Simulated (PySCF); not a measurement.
# C4H11NSi: what the fields show

```xyz
17

N    -2.9276    0.5499   -0.2591
Si   -1.3606    1.1633   -0.6448
C    -0.1201   -0.2764   -0.5692
C     0.1002   -0.9048    0.8391
C     1.4834   -0.1419    0.9218
C     1.3255    0.1727   -0.5457
H    -2.8860    0.1281    0.5984
H    -3.6362    1.2040   -0.1555
H    -0.9684    2.3122    0.1853
H    -1.5411    1.4750   -2.0762
H    -0.3084   -1.0864   -1.2981
H     0.3459   -1.9474    0.6304
H    -0.7089   -0.6889    1.5600
H     1.4347    0.5640    1.7053
H     2.2946   -0.7950    1.1997
H     1.5584    1.2335   -0.7673
H     1.7743   -0.4164   -1.2632
```

Geometry: GFN2-xTB, MD frame at 250 fs, 300 K.

The calculation used PBE0/pcSseg-1, SCF density, gas phase, non-relativistic in PySCF.

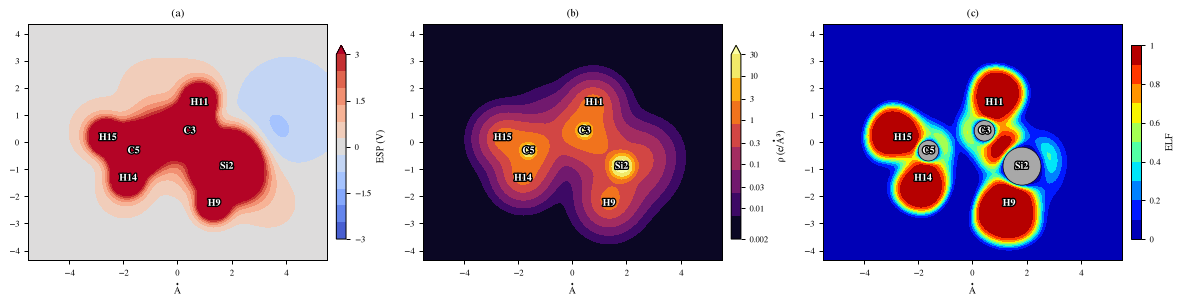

Figure 1. (a) molecular electrostatic potential; (b) electron density; (c) electron localisation function on the plane of atoms Si2, C3 and H11. Grey discs cover the atomic cores in the ELF map.

Read the bonding off the picture.

Answer. The section cuts through Si, C and H sites.
C–Si (1.90 Å): the density is about 0.93 e/Å³ at the midpoint; the ELF peaks at about 0.95 between the atoms: a covalent bond.
C–H (1.06 Å): ρ is about 2.1 e/Å³ halfway; the ELF climbs to about 1 towards the hydrogen, as it does in any bond to H: a covalent bond by its length.
Si–H (1.47 Å): ρ is about 0.8 e/Å³ halfway; the ELF climbs to about 1 towards the hydrogen.
In this plane, outside the dense part of the molecule, the potential is most negative (−0.9 V) near H10, which lies off the plane.

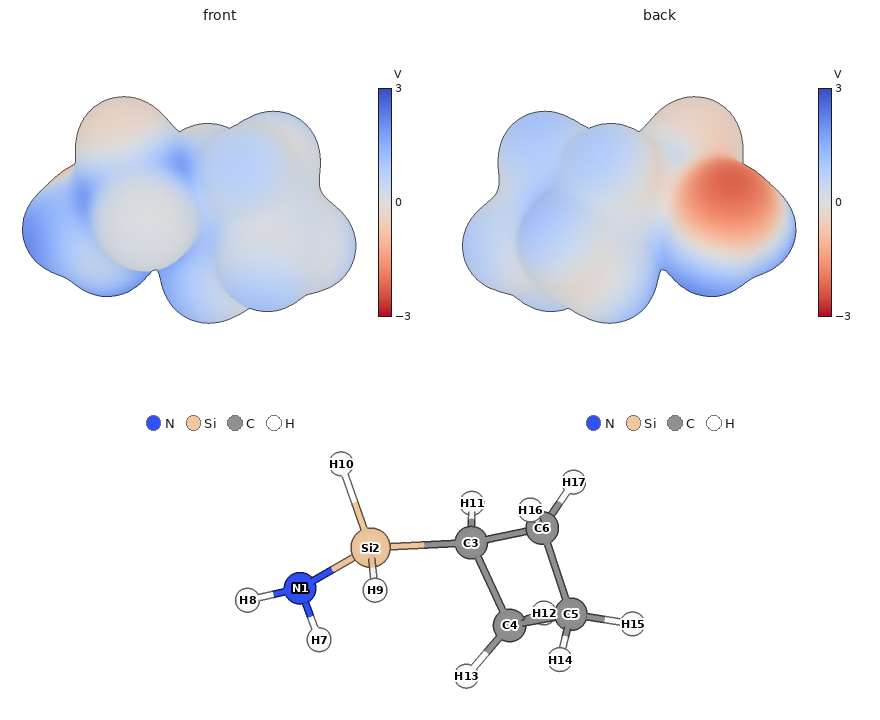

Figure 2. The molecular electrostatic potential painted on the density surface at 0.004 e/bohr³, seen from the front and from behind; red is negative and blue positive. The bare structure is drawn below in the same view.

Which sites attract a positive test charge, and which a negative one?

Answer. A positive charge is drawn to the negative regions and a negative charge to the positive ones. The most negative region (about −2.1 V) lies over N1, the most positive (about +1.9 V) over Si2, H7 and H8. N1 is a likely acceptor of a hydrogen bond.

Timing: the PBE0/pcSseg-1 NMR shielding run behind this (17 atoms in its input) took 19 s of wall time on one thread of Arm Neoverse V2, with a peak memory of 0.75 GiB. The host was shared with other jobs, which can slow a run.
